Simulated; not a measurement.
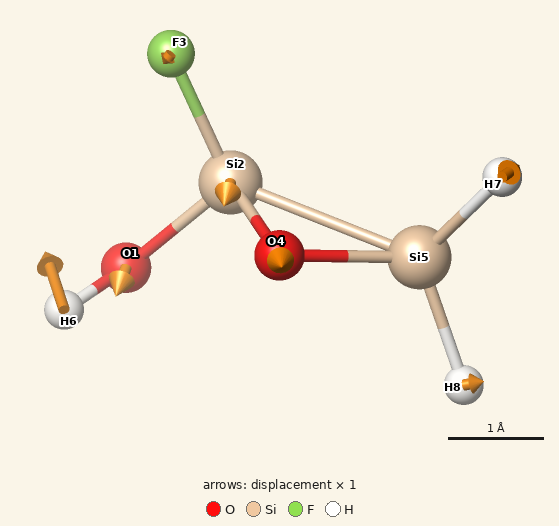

A relaxation of Si₂H₃O₂F (coarse preliminary run). The starting structure is drawn; orange arrows show the displacements, at their true length. The two geometries are superimposed by the best rigid fit.

The picture is a ball-and-stick view, seen at a tilt.

The start comes from a force field.

Level of theory: RKS PBE-D4/def2-SVP.

Input
```yaml
crystal:
  periodic: [false, false, false]
  atoms:
    - {symbol: O, position_ang: [-1.655400, 0.989500, 0.630700]}
    - {symbol: Si, position_ang: [-0.121300, 0.596800, 0.663900]}
    - {symbol: F, position_ang: [0.390500, 0.519400, 2.144700]}
    - {symbol: O, position_ang: [0.041200, -0.898200, 0.044200]}
    - {symbol: Si, position_ang: [0.988500, -0.312500, -1.087500]}
    - {symbol: H, position_ang: [-2.308400, 0.334700, 0.869100]}
    - {symbol: H, position_ang: [2.361100, -0.912300, -0.897500]}
    - {symbol: H, position_ang: [0.395900, -0.374600, -2.423300]}
basis:
  gaussian: {orbitals: def2-SVP}
hamiltonian: {xc: pbe, dispersion: d4}
relax: {f_tol: 0.03, max_steps: 200}
```

Launched with:
```bash
dft run in.yaml --threads 2 --pin off --events-out ev --progress --plain --max-ram 4352MiB
```

> Which element moves most?

Hydrogen: up to 0.95 Å, against 0.42 Å for oxygen.

> What happened in the run?

The largest move after the best rigid fit is that of H6, 0.95 Å. Largest moves by element: H 0.95 Å, O 0.42 Å, Si 0.40 Å, F 0.15 Å. Some distances before and after: O4–Si5 1.588 → 1.774 Å, O1–Si2 1.584 → 1.656 Å, Si2–F3 1.569 → 1.635 Å, Si2–O4 1.626 → 1.689 Å. Bond angles that change, for instance: Si2–O4–Si5 89.5° → 79.2°, F3–Si2–O4 106.4° → 114.9°, H7–Si5–H8 117.8° → 109.8°. Among other motions, torsion angles change about O1–Si2 by about 100°. After 20 accepted moves (25 points after the start) the energy has fallen by 22.0 kcal/mol. The largest force component goes from 4.6 to 0.022 eV/Å. The line search rejected the trial steps at points 7, 16, 18, 22, 24 of the run, counted from 0.

Timing: the run behind this (8 atoms in its input) took 40 s on 2 threads of Arm Neoverse V1. The host was shared, so the time is rough. The program was a development build.
